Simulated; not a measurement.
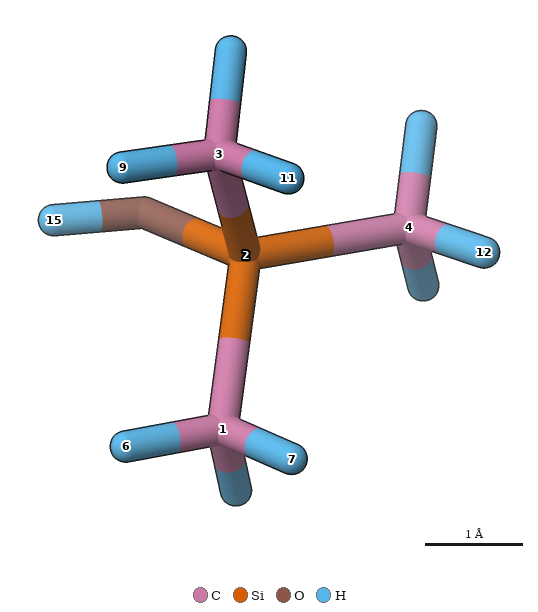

**Figure 1.** The input geometry (stick view, seen at a tilt; atoms are numbered from 1 in the order of the input).

# Single-point calculation, with input and output: C3H10OSi

System: C3H10OSi, multiplicity 3, SMILES C[Si](C)(C)O.
Method: BCCD(T)/ANO-RCC-VDZ, ROHF, sfX2C.

The geometry is that of the parent species in another charge or spin state. The geometry comes from this level: PBE0-D4/def2-TZVP.

### Input
```yaml
crystal:
  periodic: [false, false, false]
  atoms:
    - {symbol: C, position_ang: [-1.759880, 0.191150, 0.071540]}
    - {symbol: Si, position_ang: [0.089930, 0.200980, -0.204700]}
    - {symbol: C, position_ang: [0.959910, 0.370300, 1.442320]}
    - {symbol: C, position_ang: [0.639300, -1.339490, -1.093220]}
    - {symbol: O, position_ang: [0.516200, 1.448090, -1.213440]}
    - {symbol: H, position_ang: [-2.095970, 1.106050, 0.568270]}
    - {symbol: H, position_ang: [-2.057470, -0.651720, 0.702020]}
    - {symbol: H, position_ang: [-2.296730, 0.107790, -0.876880]}
    - {symbol: H, position_ang: [0.664600, 1.288070, 1.959260]}
    - {symbol: H, position_ang: [2.044780, 0.393380, 1.311290]}
    - {symbol: H, position_ang: [0.718200, -0.468650, 2.101280]}
    - {symbol: H, position_ang: [0.405110, -2.234400, -0.510590]}
    - {symbol: H, position_ang: [1.717690, -1.322690, -1.268870]}
    - {symbol: H, position_ang: [0.142180, -1.426990, -2.062380]}
    - {symbol: H, position_ang: [0.312140, 2.338130, -0.925910]}
basis:
  gaussian: {orbitals: ANO-RCC-VDZ.json, fitting: {mean_field: def2-universal-jkfit}}
magnetization: {spin_polarized: false, initial_magnetization: 2}
correlation: {method: bccd_t}
output: {orbitals: {seedname: orbitals}}
```

Hardware: 1 thread of Arm Neoverse V2, 24 GiB of memory available, shared host.

Launch command:
```bash
dft run in.yaml --threads 1 --pin off --max-ram 3480MiB --events-out events.jsonl --progress --plain --runs-dir runs
```

### Output
```
Functional definition: HF
  name "HF"
  exchange = exact_x
  correlation = 0
610 factors; integrals over basis functions are off by at most 1.8e-2 eV
mean field evaluation 1: about -13155.1268 eV, gradient 4.2e1 eV
mean field evaluation 2: about -13157.6730 eV, gradient 3.3e1 eV
mean field evaluation 4: about -13160.0586 eV, gradient 1.9e0 eV
mean field evaluation 8: about -13160.0868 eV, gradient 1.5e-1 eV
mean field evaluation 16: about -13160.3048 eV, gradient 8.6e-2 eV
mean field evaluation 32: about -13160.0900 eV, gradient 8.3e-2 eV
mean field evaluation 64: about -13160.7481 eV, gradient 3.6e0 eV
mean field evaluation 96: about -13158.1396 eV, gradient 2.3e0 eV
mean field evaluation 128: about -13159.9903 eV, gradient 5.9e-3 eV
mean field evaluation 160: about -13158.0637 eV, gradient 4.2e0 eV
mean field evaluation 192: about -13158.7482 eV, gradient 2.0e0 eV
mean field evaluation 224: about -13152.7858 eV, gradient 3.8e1 eV
mean field evaluation 256: about -13158.3693 eV, gradient 6.4e0 eV
mean field evaluation 288: about -13156.9162 eV, gradient 2.0e-2 eV
mean field evaluation 320: about -13157.5336 eV, gradient 2.2e1 eV
mean field evaluation 352: about -13158.0479 eV, gradient 4.4e0 eV
mean field evaluation 384: about -13158.6033 eV, gradient 6.8e0 eV
mean field evaluation 416: about -13158.4488 eV, gradient 1.5e0 eV
mean field evaluation 448: about -13158.0004 eV, gradient 2.9e0 eV
mean field evaluation 480: about -13158.0020 eV, gradient 6.6e0 eV
mean field evaluation 512: about -13157.5353 eV, gradient 3.5e0 eV
mean field evaluation 544: about -13157.9782 eV, gradient 3.0e0 eV
mean field evaluation 576: about -13155.3419 eV, gradient 1.8e1 eV
mean field evaluation 608: about -13158.7626 eV, gradient 7.8e0 eV
mean field evaluation 640: about -13159.9903 eV, gradient 2.1e-3 eV
mean field evaluation 672: about -13158.5834 eV, gradient 1.0e0 eV
mean field -13161.71376578 eV, -483.6840595626 hartree, gradient 1.4e-6 eV, S^2 2.000000; 21 other end points of the search recorded, 0 dependent functions left out
mean field evaluation 704: about -13160.3326 eV, gradient 1.9e-1 eV
mean field evaluation 736: about -13159.3456 eV, gradient 2.2e0 eV
determinant -13161.71376578 eV, -483.6840595626 hartree, with singles and doubles -13174.75793525 eV, -484.1634239488 hartree
determinant -13160.84107215 eV, -483.6519886630 hartree, with singles and doubles -13173.85418821 eV, -484.1302118576 hartree
determinant -13160.30503762 eV, -483.6322897573 hartree, with singles and doubles -13174.39864658 eV, -484.1502203338 hartree
determinant -13160.15321253 eV, -483.6267102883 hartree, with singles and doubles -13174.64001783 eV, -484.1590905637 hartree
determinant -13160.08980606 eV, -483.6243801435 hartree, with singles and doubles -13174.56354524 eV, -484.1562802478 hartree
determinant -13159.99031469 eV, -483.6207239032 hartree, with singles and doubles -13173.88620055 eV, -484.1313882895 hartree
determinant -13158.84808876 eV, -483.5787478744 hartree, with singles and doubles -13172.82990523 eV, -484.0925701526 hartree
determinant -13158.69148107 eV, -483.5729926481 hartree, with singles and doubles -13172.67212622 eV, -484.0867718807 hartree
determinant -13158.67385060 eV, -483.5723447402 hartree, with singles and doubles -13173.00917931 eV, -484.0991583534 hartree
determinant -13158.59070640 eV, -483.5692892472 hartree, with singles and doubles -13173.01617163 eV, -484.0994153162 hartree
determinant -13158.24303240 eV, -483.5565124633 hartree, with singles and doubles -13172.33256501 eV, -484.0742932364 hartree
determinant -13161.71376578 eV, -483.6840595626 hartree, with singles and doubles -13174.78679708 eV, -484.1644846015 hartree
determinant -13160.30503762 eV, -483.6322897573 hartree, with singles and doubles -13174.55199058 eV, -484.1558556218 hartree
determinant -13160.15321253 eV, -483.6267102883 hartree, with singles and doubles -13174.73579701 eV, -484.1626103836 hartree
determinant -13160.08980606 eV, -483.6243801435 hartree, with singles and doubles -13174.65922907 eV, -484.1597965635 hartree
9 core orbitals not correlated: weight in the atoms' cores, before any rotation towards them, 1.000 or more for the frozen orbitals, at most 0.000 for the correlated occupied ones
reference -13161.71376578 eV, -483.6840595626 hartree; 17, 15 occupied and 43, 45 virtual orbitals, 610 factors
second order -11.27714722 eV of doubles, -0.04394895 eV of singles
cycle   1  -13.02113735 eV  change    5.2e-2 eV  update   4.3e-2
cycle   2  -13.05943322 eV  change   -3.8e-2 eV  update   1.2e-2
cycle   3  -13.04926019 eV  change    1.0e-2 eV  update   9.7e-3
cycle   4  -13.04615934 eV  change    3.1e-3 eV  update   7.1e-3
cycle   5  -13.05140518 eV  change   -5.2e-3 eV  update   5.5e-3
cycle   6  -13.05255228 eV  change   -1.1e-3 eV  update   3.3e-3
cycle   7  -13.05226786 eV  change    2.8e-4 eV  update   1.9e-3
cycle   8  -13.05243070 eV  change   -1.6e-4 eV  update   9.1e-4
cycle   9  -13.05184604 eV  change    5.8e-4 eV  update   4.0e-4
cycle  10  -13.05174865 eV  change    9.7e-5 eV  update   1.8e-4
cycle  11  -13.05180637 eV  change   -5.8e-5 eV  update   7.3e-5
cycle  12  -13.05175030 eV  change    5.6e-5 eV  update   3.5e-5
cycle  13  -13.05174690 eV  change    3.4e-6 eV  update   1.6e-5
perturbative correction -0.42539964 eV, -0.0156331486 hartree
Total energy: -13175.19091233 eV, -484.1793355628 hartree
Relativity: scalar
```

### Results in brief

| quantity | value |
| --- | --- |
| outcome | converged |
| total energy | −484.179336 hartree |
| SCF energy | −483.684060 hartree |
| MP2 energy | −484.100102 hartree |
| correlation energy | −0.495276 hartree |
| (T) correction | −0.015633 hartree |
| basis functions | 69 |
| T1 diagnostic | 0.056 |
| ⟨S²⟩ | 2.000 |
| SCF solution under orbital rotations | stable |
| HOMO of the SCF reference (either spin) | −0.10 eV |
| LUMO of the SCF reference (either spin) | 2.12 eV |
| wall time | 1.9 min |
| peak memory | 0.45 GiB |
